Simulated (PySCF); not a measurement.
Single-point calculation of C$_{3}$H$_{9}$AcO$_{3}$

System: C$_{3}$H$_{9}$AcO$_{3}$ (Ac(OCH3)3).
Method: RKS B3LYP, Ac Stuttgart RSC 1997 with ECP60, O def2-SVP, C def2-SVP, H def2-SVP; non-relativistic Hamiltonian with a scalar-relativistic core potential; density fitting (PySCF 2.14.0).

It belongs to a series of runs on one base structure; here: finer grid at the relaxed geometry.

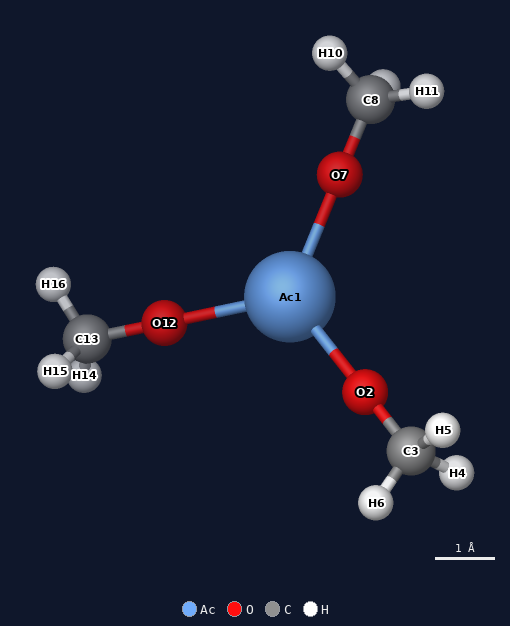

Fig. 1: The structure as given in the input (ball-and-stick view, seen at a tilt; atoms are numbered from 1 in the order of the input). Sticks mark near contacts.

## Key numbers

```tsv
quantity	value
outcome	converged
total energy	−721.013913 hartree
HOMO	−6.54 eV
LUMO	−1.75 eV
largest force (length of the vector)	0.017 eV/Å
dipole moment	0.04 D
hardware	4 threads of Intel Xeon (Granite Rapids), 96 GiB of memory available, shared host
wall time	16 s (CPU time 64 s)
peak memory	5.6 GiB
```

## Input file
```python
mol = gto.M(atom='''
Ac    -0.00000     0.00000    -0.00667
O      2.26260     0.00258    -0.00034
C      3.65338    -0.00060     0.00616
H      4.07418     0.29475    -0.97718
H      4.06890     0.70631     0.75389
H      4.06952    -1.00158     0.24402
O     -1.13353     1.95818    -0.00034
C     -1.82617     3.16422     0.00616
H     -2.29235     3.38097    -0.97718
H     -2.64613     3.17061     0.75389
H     -1.16737     4.02510     0.24402
O     -1.12907    -1.96076    -0.00034
C     -1.82721    -3.16362     0.00616
H     -1.78183    -3.67572    -0.97718
H     -1.42277    -3.87693     0.75389
H     -2.90215    -3.02352     0.24402''',
    basis={'Ac': 'Stuttgart RSC 1997', 'O': 'def2-SVP', 'C': 'def2-SVP', 'H': 'def2-SVP'},
    ecp={'Ac': 'Stuttgart RSC 1997'},
    charge=0, spin=0)
mf = dft.RKS(mol, xc='B3LYP')
mf.grids.atom_grid = (75, 302)  # f atoms: at least (60, 302), unpruned
mf = mf.density_fit()  # Ac AutoAux, O def2-universal-JKFIT, C def2-universal-JKFIT, H def2-universal-JKFIT
mf.conv_tol = 1e-09; mf.max_cycle = 55
mf.kernel(dm0)
```

The script is an equivalent of the set-up of the self-consistent field. The run itself was carried out by a driver, which started from the orbitals of the step before it where there was one and computed the further properties.

Run as:
```bash
OMP_NUM_THREADS=4 python <driver script>
```

## Output
```
init E= -721.013913170767
  HOMO = -0.240485319146014  LUMO = -0.0642754983870546  gap/eV = 4.79491
cycle= 1 E= -721.013913183356  delta_E= -1.26e-08  |g|= 4.76e-05  |ddm|= 0.00738
  HOMO = -0.240479976268882  LUMO = -0.0642787348134277  gap/eV = 4.79468
cycle= 2 E= -721.013913182409  delta_E= 9.47e-10  |g|= 8.44e-05  |ddm|= 0.000125
  HOMO = -0.240484699112444  LUMO = -0.0642777502869869  gap/eV = 4.79484
cycle= 3 E= -721.0139131839  delta_E= -1.49e-09  |g|= 1e-05  |ddm|= 7.03e-05
  HOMO = -0.24048427740206  LUMO = -0.0642774050498502  gap/eV = 4.79483
cycle= 4 E= -721.013913183921  delta_E= -2.09e-11  |g|= 2.98e-06  |ddm|= 1.19e-05
  HOMO = -0.240484276447837  LUMO = -0.0642774816600848  gap/eV = 4.79483
Extra cycle  E= -721.013913183918  delta_E= 2.73e-12  |g|= 4.16e-06  |ddm|= 7.7e-06
converged SCF energy = -721.013913183918
```

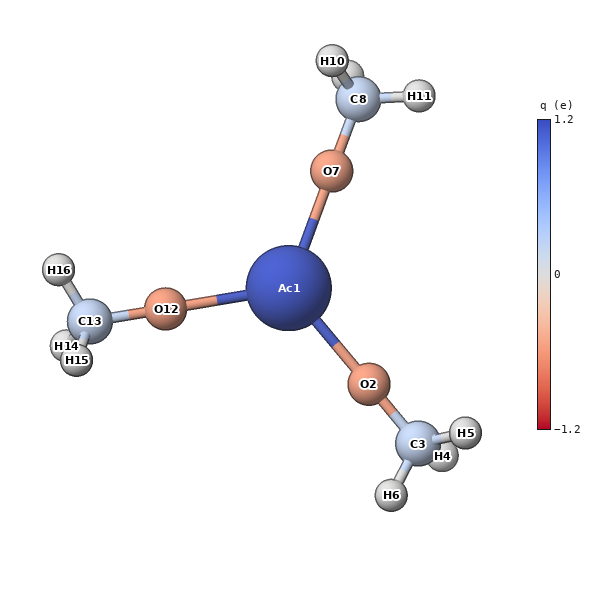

Fig. 2: Mulliken charges, as the colour of each atom (ball-and-stick view, seen at a tilt; atoms are numbered from 1 in the order of the input). By element: Ac +1.13, O −0.58, C +0.22 and H 0.00 e.
